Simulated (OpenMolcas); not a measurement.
**Single-point calculation of C$_{2}$F$_{6}$ (part 1 of 4)**

- system: C$_{2}$F$_{6}$, SMILES FC(F)(F)C(F)(F)F
- method: NEVPT2/ANO-XS-VDZ, DKH2 (OpenMolcas 26.06)

The atoms were displaced at random from an optimised geometry.

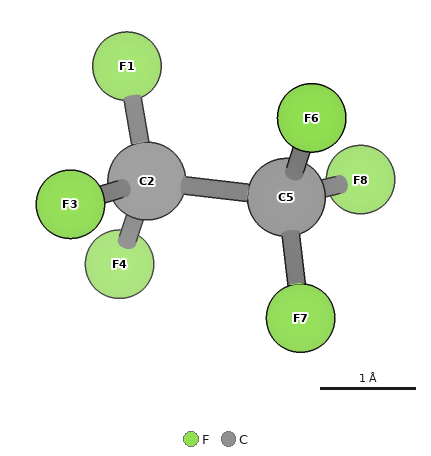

Fig. 1: The structure (ball-and-stick view, seen at a tilt; atoms are numbered from 1 in the order of the input).

## The input
```
&GATEWAY
  Coord
  8
  angstrom
  F        1.077361      -0.740201       1.130241
  C        0.651043      -0.407968      -0.034477
  F        1.573105       0.340425      -0.596307
  F        0.470435      -1.456009      -0.817307
  C       -0.668738       0.380335       0.090284
  F       -0.469822       1.461693       0.825190
  F       -1.036690       0.776102      -1.159069
  F       -1.585848      -0.384336       0.592184
  Basis=ANO-XS-VDZ
  Group=NoSym
  RICD

&SEWARD
  Relativistic=R02E00

&RASSCF
  FileOrb=$CurrDir/step2.RasOrb
  Spin=1
  Nactel=2 0 0
  Inactive=32
  Ras2=2
  OrbListing=Few

&CASPT2
  SC-NEVPT2
```

Command:
```bash
export MOLCAS_MEM=1860
pymolcas step3.inp > step3.log
```

## Output
```
--- Start Module: gateway ---

                                              &GATEWAY

                       available to each process: 1.9 GB of memory, 1 thread

++    Symmetry information:
      ---------------------

                    Character Table for C1

                             E
                    a        1  x, y, xy, Rz, z, xz, Ry, yz, Rx, I
--

++    Basis set information:
      ----------------------

      Basis set label: F.ANO-XS...3S2P.

      Electronic valence basis set:
      ------------------
      Associated Effective Charge   9.000000 au
      Associated Actual Charge      9.000000 au
      Nuclear Model: Finite nucleus - Gaussian distribution
        Gaussian exponent, Xi/bohr**(-2):  5.35469E+08

      Shell  nPrim  nBasis  Cartesian Spherical Contaminant
         s       8       3        X
         p       4       2        X

      Basis set label: C.ANO-XS...3S2P.

      Electronic valence basis set:
      ------------------
      Associated Effective Charge   6.000000 au
      Associated Actual Charge      6.000000 au
      Nuclear Model: Finite nucleus - Gaussian distribution
        Gaussian exponent, Xi/bohr**(-2):  6.80775E+08

      Shell  nPrim  nBasis  Cartesian Spherical Contaminant
         s       8       3        X
         p       4       2        X

      Basis set label: F.ANO-XS...3S2P.

      Electronic valence basis set:
      ------------------
      Associated Effective Charge   9.000000 au
      Associated Actual Charge      9.000000 au
      Nuclear Model: Finite nucleus - Gaussian distribution
        Gaussian exponent, Xi/bohr**(-2):  5.35469E+08

      Shell  nPrim  nBasis  Cartesian Spherical Contaminant
         s       8       3        X
         p       4       2        X

      Basis set label: C.ANO-XS...3S2P.

      Electronic valence basis set:
      ------------------
      Associated Effective Charge   6.000000 au
      Associated Actual Charge      6.000000 au
      Nuclear Model: Finite nucleus - Gaussian distribution
        Gaussian exponent, Xi/bohr**(-2):  6.80775E+08

      Shell  nPrim  nBasis  Cartesian Spherical Contaminant
         s       8       3        X
         p       4       2        X

      Basis set label: F.ANO-XS...3S2P.

      Electronic valence basis set:
      ------------------
      Associated Effective Charge   9.000000 au
      Associated Actual Charge      9.000000 au
      Nuclear Model: Finite nucleus - Gaussian distribution
        Gaussian exponent, Xi/bohr**(-2):  5.35469E+08

      Shell  nPrim  nBasis  Cartesian Spherical Contaminant
         s       8       3        X
         p       4       2        X
--

++    Molecular structure info:
      -------------------------

                    ************************************************
                    **** Cartesian Coordinates / bohr, angstrom ****
                    ************************************************

     Center  Label                x              y              z                     x              y              z
        1      F1               2.035917      -1.398777       2.135846              1.077361      -0.740201       1.130241
        2      C2               1.230293      -0.770948      -0.065152              0.651043      -0.407968      -0.034477
        3      F3               2.972738       0.643310      -1.126857              1.573105       0.340425      -0.596307
        4      F4               0.888993      -2.751458      -1.544486              0.470435      -1.456009      -0.817307
        5      C5              -1.263732       0.718729       0.170612             -0.668738       0.380335       0.090284
        6      F6              -0.887835       2.762199       1.559383             -0.469822       1.461693       0.825190
        7      F7              -1.959060       1.466620      -2.190323             -1.036690       0.776102      -1.159069
        8      F8              -2.996818      -0.726290       1.119066             -1.585848      -0.384336       0.592184

                    ***************************************
                    *    InterNuclear Distances / bohr    *
                    ***************************************

               1 F1            2 C2            3 F3            4 F4            5 C5            6 F6
    1 F1       0.000000
    2 C2       2.426436        0.000000
    3 F3       3.961437        2.482631        0.000000
    4 F4       4.085343        2.495463        4.005104        0.000000
    5 C5       4.385620        2.914598        4.431341        4.429220        0.000000
    6 F6       5.118043        4.428172        5.158449        6.572028        2.499151        0.000000
    7 F7       6.548747        4.437909        5.111891        5.130370        2.572321        4.109300
    8 F8       5.178273        4.390084        6.523463        5.127899        2.447700        4.100152

               7 F7            8 F8
    7 F7       0.000000
    8 F8       4.103395        0.000000

                    *******************************************
                    *    InterNuclear Distances / angstrom    *
                    *******************************************

               1 F1            2 C2            3 F3            4 F4            5 C5            6 F6
    1 F1       0.000000
    2 C2       1.284015        0.000000
    3 F3       2.096302        1.313752        0.000000
    4 F4       2.161870        1.320542        2.119410        0.000000
    5 C5       2.320770        1.542339        2.344965        2.343842        0.000000
    6 F6       2.708352        2.343288        2.729734        3.477767        1.322494        0.000000
    7 F7       3.465448        2.348440        2.705096        2.714875        1.361214        2.174548
    8 F8       2.740224        2.323132        3.452068        2.713567        1.295267        2.169707

               7 F7            8 F8
    7 F7       0.000000
    8 F8       2.171423        0.000000

                    **************************************
                    *    Valence Bond Angles / degree    *
                    **************************************
                          Atom centers                 Phi
                      1 F1       2 C2       3 F3       107.60
                      1 F1       2 C2       4 F4       112.20
                      1 F1       2 C2       5 C5       110.06
                      3 F3       2 C2       4 F4       107.13
                      3 F3       2 C2       5 C5       110.12
                      4 F4       2 C2       5 C5       109.67
                      2 C2       5 C5       6 F6       109.52
                      2 C2       5 C5       7 F7       107.80
                      2 C2       5 C5       8 F8       109.60
                      6 F6       5 C5       7 F7       108.24
                      6 F6       5 C5       8 F8       111.96
                      7 F7       5 C5       8 F8       109.63

           ***************************************************************
           *              Valence Dihedral Angles / degree               *
           ***************************************************************
                    Atom centers                       Phi1     Phi2     Theta
           1 F1       2 C2       5 C5       6 F6        110.06   109.52    58.92
           1 F1       2 C2       5 C5       7 F7        110.06   107.80   176.47
           1 F1       2 C2       5 C5       8 F8        110.06   109.60   -64.27
           3 F3       2 C2       5 C5       6 F6        110.12   109.52   -59.54
           3 F3       2 C2       5 C5       7 F7        110.12   107.80    58.01
           3 F3       2 C2       5 C5       8 F8        110.12   109.60   177.28
           4 F4       2 C2       5 C5       6 F6        109.67   109.52  -177.19
           4 F4       2 C2       5 C5       7 F7        109.67   107.80   -59.64
           4 F4       2 C2       5 C5       8 F8        109.67   109.60    59.62
--

            Nuclear Potential Energy            467.42808339 au

--- Stop Module: gateway /rc=_RC_ALL_IS_WELL_ ---

--- Start Module: seward ---

                                              &SEWARD

                       available to each process: 1.9 GB of memory, 1 thread

               SEWARD will generate:
                  Multipole Moment integrals up to order  2
                  Kinetic Energy integrals
                  Nuclear Attraction integrals (finite nuclei - Gaussian type)
                  One-Electron Hamiltonian integrals
                  Velocity integrals
                  Relativistic Douglas-Kroll-Hess integrals:
                    - Parametrization         : EXP
                    - DKH order of Hamiltonian: 2
                    - DKH order of Properties : 0
                         - multipole moment operators
                         - electric potential operators
                         - contact operators
                  Orbital angular momentum around (  0.0045  -0.0051   0.0026 )
                  Velocity quadrupole around (  0.0045  -0.0051   0.0026 )
                  RI decomposed two-electron repulsion integrals stored Cholesky style
                   - acCD auxiliary basis
                   - CD Threshold:   1.00E-04

                   Integrals are discarded if absolute value <: 1.00E-14
                   Integral cutoff threshold is set to       <: 1.00E-16

            Nuclear Potential Energy            467.42808339 au

      Basis set specifications :
      Symmetry species         a
      Basis functions           72

--- Stop Module: seward /rc=_RC_ALL_IS_WELL_ ---

--- Start Module: rasscf ---

                                              &RASSCF

                       available to each process: 1.9 GB of memory, 1 thread

      Header of the ONEINT file:
      --------------------------

      OrdInt status: non-squared

      Cartesian coordinates in angstrom:
      -----------------------------------------------------
      No.  Label        X            Y            Z
      -----------------------------------------------------
       1   F1         1.07736100  -0.74020100   1.13024100
       2   C2         0.65104300  -0.40796800  -0.03447700
       3   F3         1.57310500   0.34042500  -0.59630700
       4   F4         0.47043500  -1.45600900  -0.81730700
       5   C5        -0.66873800   0.38033500   0.09028400
       6   F6        -0.46982200   1.46169300   0.82519000
       7   F7        -1.03669000   0.77610200  -1.15906900
       8   F8        -1.58584800  -0.38433600   0.59218400
      -----------------------------------------------------
      Nuclear repulsion energy =  467.42808339

++    Wave function specifications:
      -----------------------------

      Number of closed shell electrons          64
      Number of electrons in active shells       2
      Max number of holes in RAS1 space          0
      Max nr of electrons in RAS3 space          0
      Number of inactive orbitals               32
      Number of active orbitals                  2
      Number of secondary orbitals              38
      Spin quantum number                      0.0
      State symmetry                             1
--

++    Orbital specifications:
      -----------------------

      Symmetry species                           1
                                                 a
      Frozen orbitals                            0
      Inactive orbitals                         32
      Active orbitals                            2
      RAS1 orbitals                              0
      RAS2 orbitals                              2
      RAS3 orbitals                              0
      Secondary orbitals                        38
      Deleted orbitals                           0
      Number of basis functions                 72
--

++    CI expansion specifications:
      ----------------------------

      Number of CSFs                             3
      Number of spin combinations                3
      Number of determinants                     4
      Number of root(s) required                 1
      Root chosen for geometry opt.              1
      CI root used                               1

      highest root included in the CI            1
      max. size of the explicit Hamiltonian      3
--

++    Optimization specifications:
      ----------------------------

      RASSCF algorithm: LK RI/DF
      Maximum number of macro iterations       200
      Maximum number of SX iterations          100
      Threshold for RASSCF energy            1.000E-08
      Threshold for max MO rotation          1.000E-01
      Threshold for max BLB element          1.000E-04
      Level shift parameter                  5.000E-01
      Make Quasi-Newton update
--

      The MO-coefficients are taken from the file:
      step2.RasOrb
      Title: RASSCF average (pseudo-natural) orbitals

      Total molecular charge    0.00

      ************************************************************************************************************************
      *                                            Wave function control section                                             *
      ************************************************************************************************************************

                                         RASSCF iterations: Energy and convergence statistics
                                         ----------------------------------------------------

          iter iter root      energy       change     param      element    value   shift minimum  type update hh:mm:ss
 Nr of preliminary CI iterations:   1
        1   1   14    1  -672.67684719    0.00E+00  -2.24E-01*  15  47 1 -2.47E-02*  0.00   0.00    SX    NO    0:00:00
        2   1   36    1  -672.68582302   -8.98E-03*  1.10E-01*  22  38 1  1.20E-02*  0.00   0.00    SX    NO    0:00:00
        3   1   23    1  -672.68744396   -1.62E-03*  9.81E-02   20  39 1  3.66E-03*  0.00   0.00    SX    NO    0:00:00
        4   1   28    1  -672.68856605   -1.12E-03* -8.07E-02   22  38 1  2.47E-03*  0.00   0.00    SX    NO    0:00:00
        5   1   32    1  -672.69016102   -1.59E-03* -7.21E-02   18  33 1 -2.61E-03*  0.00   2.50    LS   YES    0:00:00
        6   1   32    1  -672.69196971   -1.81E-03*  1.61E-01*  18  33 1 -3.98E-03*  0.00   2.50    QN   YES    0:00:00
        7   1   53    1  -672.69249926   -5.30E-04* -6.37E-02   13  67 1 -1.22E-02*  0.00   0.64    QN   YES    0:00:00
        8   1   33    1  -672.69226562    2.34E-04*  5.46E-02   13  67 1 -7.96E-03*  0.00   0.20    SX   YES    0:00:00
        9   1   57    1  -672.69582317   -3.56E-03*  1.13E-01*  18  33 1 -4.90E-03*  0.00   2.50    QN   YES    0:00:00
       10   1  101    1  -672.69789259   -2.07E-03*  6.44E-02   13  67 1  2.65E-02*  0.00   0.67    QN   YES    0:00:00
       11   1  101    1  -672.69720890    6.84E-04*  5.78E-02   13  67 1  1.52E-02*  0.00   0.25    SX   YES    0:00:00
       12   1   30    1  -672.70287419   -5.67E-03* -1.20E-01*  34  39 1 -5.93E-03*  0.00   2.50    QN   YES    0:00:00
       13   1   27    1  -672.70943264   -6.56E-03*  3.12E-02   13  67 1 -4.28E-03*  0.00   1.15    QN   YES    0:00:00
       14   1   27    1  -672.71023393   -8.01E-04*  3.01E-02   13  67 1 -2.84E-03*  0.00   1.42    QN   YES    0:00:00
       15   1   26    1  -672.71070782   -4.74E-04* -3.11E-02   32  33 1 -1.83E-03*  0.00   1.66    QN   YES    0:00:00
       16   1   23    1  -672.71098649   -2.79E-04*  1.68E-02   32  34 1 -1.38E-03*  0.00   1.36    QN   YES    0:00:00
       17   1   23    1  -672.71107075   -8.43E-05*  7.32E-03   14  34 1 -7.75E-04*  0.00   1.24    QN   YES    0:00:00
       18   1   22    1  -672.71109446   -2.37E-05*  2.19E-03   20  34 1  4.42E-04*  0.00   1.09    QN   YES    0:00:00
       19   1   19    1  -672.71109906   -4.60E-06*  8.62E-04   33  36 1  1.49E-04*  0.00   1.20    QN   YES    0:00:00
       20   1   18    1  -672.71109973   -6.73E-07*  4.71E-04   21  40 1  7.59E-05   0.00   1.31    QN   YES    0:00:00
       21   1   17    1  -672.71109990   -1.69E-07*  2.52E-04   20  34 1 -2.78E-05   0.00   1.08    QN   YES    0:00:00
       22   1   14    1  -672.71109994   -4.01E-08* -2.17E-04   30  49 1  1.83E-05   0.00   1.49    QN   YES    0:00:00
       23   1   12    1  -672.71109995   -1.39E-08*  4.19E-05   31  49 1 -1.10E-05   0.00   0.92    QN   YES    0:00:00
       24   1    9    1  -672.71109996   -1.30E-09  -1.59E-05   31  49 1  5.37E-06   0.00   0.99    QN   YES    0:00:00
      Convergence after 24 iterations
       25   1    9    1  -672.71109996   -2.89E-10  -1.59E-05   21  40 1  1.61E-06   0.00   0.99    QN   YES    0:00:00

      ************************************************************************************************************************
                                                      Wave function printout:
                       occupation of active orbitals, and spin coupling of open shells (u,d: Spin up or down)
      ************************************************************************************************************************

      Note: transformation to natural orbitals
      has been made, which may change the order of the CSFs.

      printout of CI-coefficients larger than  0.05 for root  1
      energy=    -672.711100
      conf/sym  11     Coeff  Weight
             1  20   0.99317 0.98638
             3  02  -0.11670 0.01362

      Natural orbitals and occupation numbers for root  1
      sym 1:   1.972761   0.027239

      ************************************************************************************************************************
      *                                                    Final results                                                     *
      ************************************************************************************************************************

++    Final optimization conditions:
      ------------------------------
```

The OpenMolcas run behind this (8 atoms in its input) took 8.7 s (wall time) on one thread of Intel Xeon Platinum 8259CL (Skylake/Cascade Lake). The host was shared with other jobs, which can slow a run.
